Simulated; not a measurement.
## Two runs on CH3CuNP

System: CH3CuNP (Cu(PH3)(CN)).
Method of run 1: RKS PBE0-D4/def2-TZVP.

Text and figures count atoms from 1; the logs count them from 0 in places.

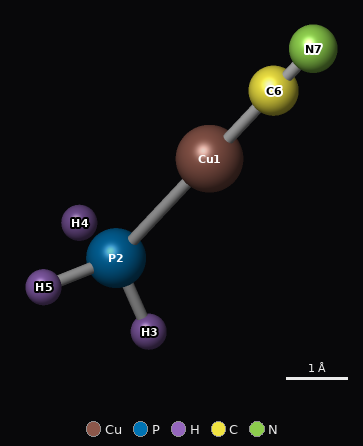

Figure 1. The input geometry (ball-and-stick view, seen at a tilt; atoms are numbered from 1 in the order of the input). Sticks mark near contacts. Bond lengths as drawn: Cu–P 2.73 Å, C–Cu 1.87 Å, C–N 1.16 Å and H–P 1.41 Å.

### Input, run 1
```yaml
crystal:
  periodic: [false, false, false]
  atoms:
    - { symbol: Cu, position_ang: [0.002601, 0.010277, -0.847122] }
    - { symbol: P, position_ang: [-0.004714, -0.018447, 1.882717] }
    - { symbol: H, position_ang: [-0.946383, -0.825598, 2.551023] }
    - { symbol: H, position_ang: [-0.283657, 1.480651, 2.743472] }
    - { symbol: H, position_ang: [1.15593, -0.440097, 2.560941] }
    - { symbol: C, position_ang: [0.007232, 0.027492, -2.717685] }
    - { symbol: "N", position_ang: [0.008797, 0.036238, -3.874641] }
basis:
  gaussian: { orbitals: def2-TZVP }
hamiltonian:
  xc: pbe0
  dispersion: d4
output:
  forces: true
```

Launched with:
```bash
dft run input.yaml --threads 1 --pin off --max-ram 2560MiB --backend cpu --events-out ev --progress --plain --runs-dir out
```

Hardware: 1 thread of Arm Neoverse V1, 24 GiB of memory available, shared host.

### Output (run 1)
```
Engine: dft, aarch64-unknown-linux-gnu
Functional definition: PBE0
  parameter a = 0.25
  parameter kappa = 0.804
  parameter beta = 0.06672455060314922
  exchange = (1 - a)*pbe_x(kappa = kappa, mu = beta*pi^2/3) + a*exact_x
  correlation = pbe_c(beta = beta)
1291 factors; their error is unknown
mean field evaluation 1: about -56485.6113 eV, gradient 6.7e1 eV
mean field evaluation 2: about -56355.7106 eV, gradient 3.4e2 eV
mean field evaluation 4: about -56490.9499 eV, gradient 3.1e1 eV
mean field evaluation 8: about -56492.4429 eV, gradient 1.7e-1 eV
mean field evaluation 16: about -56492.4984 eV, gradient 6.8e-4 eV
mean field -56492.49844769 eV, -2076.0610259619 hartree, gradient 6.4e-5 eV, S^2 0.000000; 0 other end points of the search recorded, 0 dependent functions left out
the calculation of the forces begins
reference -56492.49848410 eV, -2076.0610272999 hartree; 30, 30 occupied and 132, 132 virtual orbitals, 1291 factors
Total energy: -56492.60827572 eV, -2076.0650620676 hartree
Atom 0 at     0.002601     0.010277    -0.847122 Å, force    -0.008520     0.027596     0.878125 eV/Å
Atom 1 at    -0.004714    -0.018447     1.882717 Å, force    -0.549126     2.986664     0.293267 eV/Å
Atom 2 at    -0.946383    -0.825598     2.551023 Å, force    -0.001775     0.057508     0.093770 eV/Å
Atom 3 at    -0.283657     1.480651     2.743472 Å, force     0.577994    -3.108827    -1.685095 eV/Å
Atom 4 at     1.155930    -0.440097     2.560941 Å, force    -0.019605     0.054231     0.093631 eV/Å
Atom 5 at     0.007232     0.027492    -2.717685 Å, force     0.000351    -0.020594     0.319148 eV/Å
Atom 6 at     0.008797     0.036238    -3.874641 Å, force     0.000681     0.003421     0.007154 eV/Å
Dipole moment:    -0.001091    -0.043239     2.207622 e Å
```

Run 2 used a changed input.

### The two runs side by side

```tsv
quantity	run 1	run 2
outcome	converged	converged
total energy (hartree)	−2076.065062	−2076.083326
largest force (eV/Å)	3.583	5.250
basis functions	162	162
wall time (shared host)	8.3 s	8.1 s
```

Which change of the input explains these differences?

The change (lines with − go, lines with + come):
```diff
-    - { symbol: H, position_ang: [-0.283657, 1.480651, 2.743472] }
+    - { symbol: H, position_ang: [-0.206075, 1.063712, 2.504073] }
```

With the same method and basis, run 2 lies 11.5 kcal/mol lower. The largest force goes from 3.583 to 5.250 eV/Å.

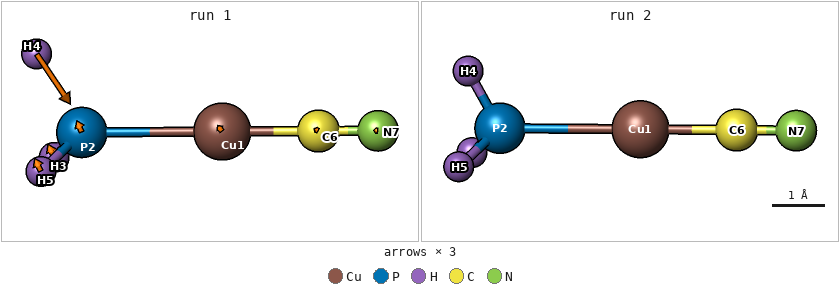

Figure 2. The two input geometries at one scale (ball-and-stick view, seen on its broad side). The orange arrows on the first give the shifts of the atoms after the best rigid fit, magnified 3 times. H4 moves most after the best rigid fit: 0.40 Å. Largest moves by element: H 0.40 Å, P 0.09 Å, Cu 0.06 Å, C 0.04 Å, N 0.03 Å. Among the contacts that change: P2–H4 1.751 → 1.264 Å.

### Output (run 2)
```
Engine: dft, aarch64-unknown-linux-gnu
Functional definition: PBE0
  parameter a = 0.25
  parameter kappa = 0.804
  parameter beta = 0.06672455060314922
  exchange = (1 - a)*pbe_x(kappa = kappa, mu = beta*pi^2/3) + a*exact_x
  correlation = pbe_c(beta = beta)
1291 factors; their error is unknown
mean field evaluation 1: about -56486.1150 eV, gradient 6.7e1 eV
mean field evaluation 2: about -56415.3571 eV, gradient 2.8e2 eV
mean field evaluation 4: about -56491.8527 eV, gradient 2.7e1 eV
mean field evaluation 8: about -56492.9390 eV, gradient 1.1e-1 eV
mean field evaluation 16: about -56492.9945 eV, gradient 4.4e-4 eV
mean field -56492.99453853 eV, -2076.0792569641 hartree, gradient 5.6e-5 eV, S^2 0.000000; 0 other end points of the search recorded, 0 dependent functions left out
the calculation of the forces begins
reference -56492.99457432 eV, -2076.0792582794 hartree; 30, 30 occupied and 132, 132 virtual orbitals, 1291 factors
Total energy: -56493.10527489 eV, -2076.0833264501 hartree
Atom 0 at     0.002601     0.010277    -0.847122 Å, force     0.000672    -0.023361     0.910484 eV/Å
Atom 1 at    -0.004714    -0.018447     1.882717 Å, force     0.728868    -3.886586    -3.453882 eV/Å
Atom 2 at    -0.946383    -0.825598     2.551023 Å, force     0.010966    -0.020571    -0.012075 eV/Å
Atom 3 at    -0.206075     1.063712     2.504073 Å, force    -0.735327     3.952401     2.243473 eV/Å
Atom 4 at     1.155930    -0.440097     2.560941 Å, force    -0.002847    -0.023112    -0.012196 eV/Å
Atom 5 at     0.007232     0.027492    -2.717685 Å, force    -0.003529     0.000537     0.322524 eV/Å
Atom 6 at     0.008797     0.036238    -3.874641 Å, force     0.001197     0.000692     0.001671 eV/Å
Dipole moment:    -0.006484    -0.014699     2.242533 e Å
```
